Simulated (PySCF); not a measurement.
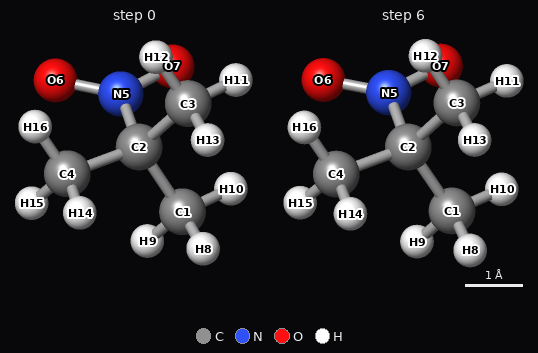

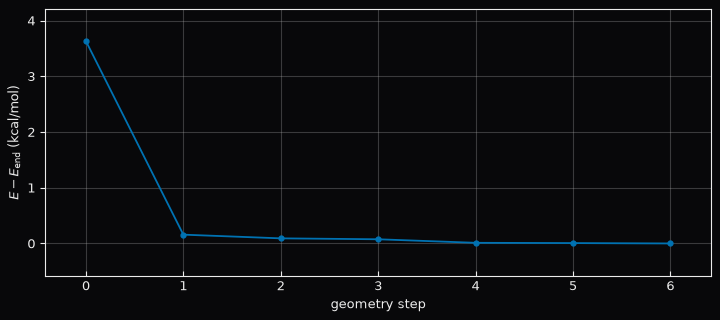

First and last geometry of a relaxation of C$_{4}$H$_{9}$NO$_{2}$, with the history of the run. A ball-and-stick model, seen from a free direction.

The start comes from GFN2-xTB. Its atoms were then displaced at random by about 0.01 Å.

The calculation used PBE0-D3(BJ)/def2-SVP geometry optimisation, gas phase (PySCF 2.14.0, density-fitted response routines). 

Question: Read the history and describe the run.

Answer: It converged. The atom that moves furthest after the best rigid fit is H13 (0.063 Å). By element the largest moves are H 0.063 Å, O 0.040 Å, N 0.037 Å, C 0.030 Å. Among the contacts that change: C4–H14 1.051 → 1.100 Å, C2–N5 1.493 → 1.537 Å, C1–H8 1.070 → 1.100 Å, C4–H15 1.124 → 1.098 Å. Bond angles that change, for instance: H14–C4–H16 112.3° → 108.6°, H8–C1–H9 111.9° → 108.2°, C2–C4–H15 108.6° → 111.4°. The energy falls by 3.63 kcal/mol in 6 geometry steps. The run took 41 s on 1 thread of Intel(R) Xeon(R) 6975P-C, with other jobs on the host.
